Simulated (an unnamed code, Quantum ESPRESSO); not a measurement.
# AlP, zinc blende or diamond type, strained in the (001) plane: the peak of the slowest decay at Γ at a withheld member of a series

Method. Quantum ESPRESSO 7.5, PBE, GBRV ultrasoft. The cubic cell is relaxed first; each member is held at its strain in the plane while the axis along [001] relaxes. pwcond (ikind = 0) gives the complex bands along [001] at three points across. Fixed occupations. The series steps biaxial strain in the plane.

```
biaxial strain in the plane  peak of the slowest decay at Γ (1/Å)
                       -4 %                                0.2110
                       -2 %                                0.2020
                       -1 %                                0.1970
                        2 %                                0.1780
                        3 %                                0.1720
                        4 %                                0.1650
```

**Question.** What is the peak of the slowest decay at Γ at 1 %?

By hand: The rows at -1 % and 2 % give a slope of (0.1780 − (0.1970))/(2 − (−1)) = −0.006333, so a straight line gives 0.1843 1/Å. A parabola through these and the row at -2 % gives 0.1850 1/Å.

**The withheld run.** 0.1850 1/Å. The line misses by −0.0007 and the parabola by 0.0000 1/Å. The parabola does better.

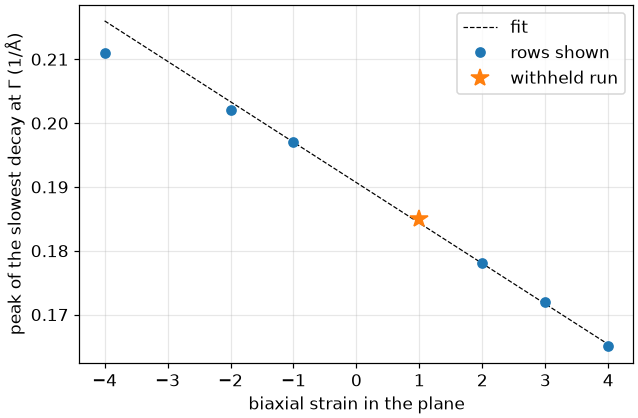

The rows shown, the fit and the withheld run.

Caveats: Atoms keep their symmetric sites, so polar or tilted distortions are left out; semilocal gaps and decay constants are too small; no spin-orbit coupling; three points across. Members without a usable value, or on the other side of zero field or charge, are not listed.

Wall times in the study that this comes from, which may hold more runs than are used here (PBE, AlP, 4 atoms), all on 4 MPI ranks of Intel Xeon Platinum 8488C (Sapphire Rapids), shared host:

| program | run | k-mesh | cutoff | runs | wall time |
| --- | --- | --- | --- | --- | --- |
| Quantum ESPRESSO's pw.x | cell relaxation | 6×6×6 | 50 Ry | 7 | 24 to 38 s each |
| Quantum ESPRESSO's pw.x | SCF | 6×6×6 | 40 Ry | 9 | 5 to 5.5 s each |
| Quantum ESPRESSO's pwcond.x | complex bands | – | – | 8 | 85 s to 1.9 min each |

Each time is that of one step. Some steps read the files of earlier runs, which need not all be listed here.

[Logs are printed without paths, hosts, clocks, repeated set-up lines and the standing remarks that a program may print on its own settings, such as how far it seeks lower states.]
